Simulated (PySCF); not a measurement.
**Two runs on HBr**

System: HBr.
Method of run A: GIAO PBE0/pcSseg-1 NMR shielding, non-relativistic, gas phase (PySCF 2.14.0).

The geometry comes from this level: PBE0-D3(BJ)/def2-SVP. Text and figures count atoms from 1; the logs count them from 0 in places.

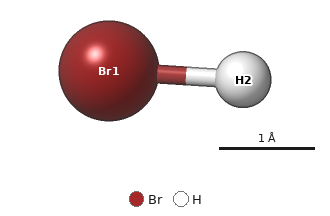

Figure 1. The input geometry (ball-and-stick view, seen at a tilt; atoms are numbered from 1 in the order of the input). Bond lengths as drawn: Br–H 1.42 Å.

Input file, run A:
```
{"job": {"kind": "nmr", "xc": "PBE0", "basis": "pcSseg-1", "pop": false}, "charge": 0, "multiplicity": 1}
Br     0.713730    -0.005448    -0.006088
H     -0.708210     0.007978    -0.022202
```

The first line tells a small driver script what to run in PySCF; the rest is the geometry in Å.

Hardware: 1 CPU thread, shared host.

Output (run A):
```
coarse grid: 3072 points
cycle   1  E = -2574.1692403382  dE = -1.235e+00  |g| = 6.745e-01  |ddm| = 1.159e+00
cycle   2  E = -2574.1775247105  dE = -8.284e-03  |g| = 3.034e-01  |ddm| = 2.894e-01
cycle   3  E = -2574.1832648453  dE = -5.740e-03  |g| = 5.631e-02  |ddm| = 1.480e-01
cycle   4  E = -2574.1836442324  dE = -3.794e-04  |g| = 6.136e-03  |ddm| = 3.882e-02
cycle   5  E = -2574.1836551824  dE = -1.095e-05  |g| = 7.459e-04  |ddm| = 6.529e-03
cycle   6  E = -2574.1836553063  dE = -1.239e-07  |g| = 2.330e-04  |ddm| = 1.017e-03
final grid: 18448 points
cycle   7  E = -2574.1822928677  dE = -1.003e-06  |g| = 1.337e-03  |ddm| = 1.742e-03
cycle   8  E = -2574.1822928878  dE = -2.012e-08  |g| = 8.357e-04  |ddm| = 6.408e-04
cycle   9  E = -2574.1822929193  dE = -3.150e-08  |g| = 1.052e-04  |ddm| = 3.778e-04
cycle  10  E = -2574.1822929202  dE = -8.545e-10  |g| = 1.444e-05  |ddm| = 9.056e-05
converged SCF energy = -2574.1822929202

GIAO shielding tensors (ppm)
atom      isotropic    diamagn.    paramagn.     s11        s22        s33       span
  0 Br    2584.454    3121.877    -537.423   2313.408   2313.408   3126.545    813.137
  1 H       30.835      28.237       2.598     22.101     22.101     48.305     26.204
```

Run B used a changed input.

The two runs side by side:

| quantity | run A | run B |
| --- | --- | --- |
| outcome | converged | converged |
| total energy (hartree) | −2574.182293 | −2574.144010 |
| HOMO (eV) | −8.66 | −8.68 |
| LUMO (eV) | −0.05 | 0.16 |
| dipole moment (D) | 1.10 | 1.15 |
| shielding of Br1 (ppm) | 2584.5 | 2580.5 |
| shielding of H2 (ppm) | 30.8 | 31.7 |
| SCF iterations | 10 | 9 |
| basis functions | 46 | 34 |

Which change of the input explains these differences?

The change (lines with − go, lines with + come):
```diff
-"basis": "pcSseg-1"
+"basis": "6-31G*"
```

The total energy of run B is 24.0 kcal/mol higher, which measures the change of settings and not a stability. The LUMO goes from −0.05 to 0.16 eV. The dipole moment goes from 1.10 to 1.15 D. Of all shieldings, the largest change is that of Br1, by −4.0 ppm. The SCF takes 9 iterations against 10. The basis functions go from 46 to 34.

Output (run B):
```
coarse grid: 3072 points
cycle   1  E = -2574.1359362478  dE = -1.070e+00  |g| = 1.650e-01  |ddm| = 1.111e+00
cycle   2  E = -2574.1403368892  dE = -4.401e-03  |g| = 1.303e-01  |ddm| = 4.613e-01
cycle   3  E = -2574.1464407776  dE = -6.104e-03  |g| = 2.569e-02  |ddm| = 2.124e-01
cycle   4  E = -2574.1464955983  dE = -5.482e-05  |g| = 2.229e-03  |ddm| = 1.369e-02
cycle   5  E = -2574.1464960323  dE = -4.340e-07  |g| = 5.271e-04  |ddm| = 1.883e-03
final grid: 18448 points
cycle   6  E = -2574.1440100692  dE = -2.809e-07  |g| = 1.118e-03  |ddm| = 1.493e-03
cycle   7  E = -2574.1440101157  dE = -4.650e-08  |g| = 7.727e-04  |ddm| = 8.565e-04
cycle   8  E = -2574.1440101654  dE = -4.973e-08  |g| = 1.868e-05  |ddm| = 3.755e-04
cycle   9  E = -2574.1440101655  dE = -1.000e-10  |g| = 2.695e-06  |ddm| = 3.072e-05
converged SCF energy = -2574.1440101655

GIAO shielding tensors (ppm)
atom      isotropic    diamagn.    paramagn.     s11        s22        s33       span
  0 Br    2580.477    3120.382    -539.904   2308.025   2308.026   3125.381    817.356
  1 H       31.728      28.053       3.674     23.518     23.518     48.147     24.629
```

For both runs: Spin–orbit coupling is left out, which matters for the heavy atoms.

Wall-clock times with 2 atoms in the input: PBE0/6-31G* NMR shielding, 0.4 s; PBE0/pcSseg-1 NMR shielding, 0.8 s. They ran on one thread (processor not recorded). This isn't a like-for-like benchmark.
